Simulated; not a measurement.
# The band structure of Si(111)-(1x1)-I, top site, H below

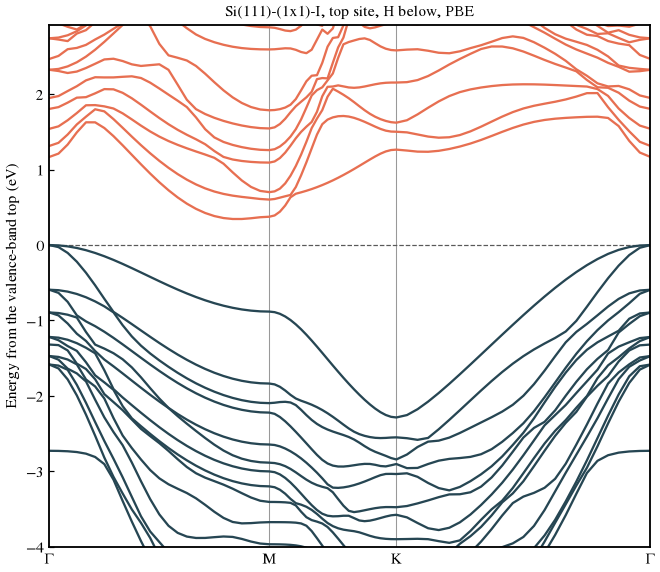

Si(111)-(1x1)-I, top site, H below as a slab 17 Å thick, a = 3.840 Å in the plane. The plot shows bands taken from a PBE calculation by the program (a plane-wave cutoff of 420 eV and 12 × 12 × 1 k-points). Zero is the top of the valence band.

On the lines shown, the highest filled state is at Γ, the lowest empty one between M and Γ (about 17 % of the way from M). That makes an indirect gap of 0.35 eV. Vertical transitions start at 1.16 eV, between M and Γ (about 25 % of the way from M). A slab this thin needn't have the gap of the bulk. Spin–orbit coupling is left out.

| point | highest filled (eV) | lowest empty (eV) | difference (eV) |
| --- | --- | --- | --- |
| Γ | 0.00 | 1.17 | 1.17 |
| M | −0.88 | 0.38 | 1.26 |
| K | −2.29 | 1.27 | 3.55 |

The run (SCF, bands and DOS, PBE, Si10HI, 12 atoms, k-mesh 12×12×1, cutoff 420 eV) took 61 s on 4 threads of Arm Neoverse V2, shared host.
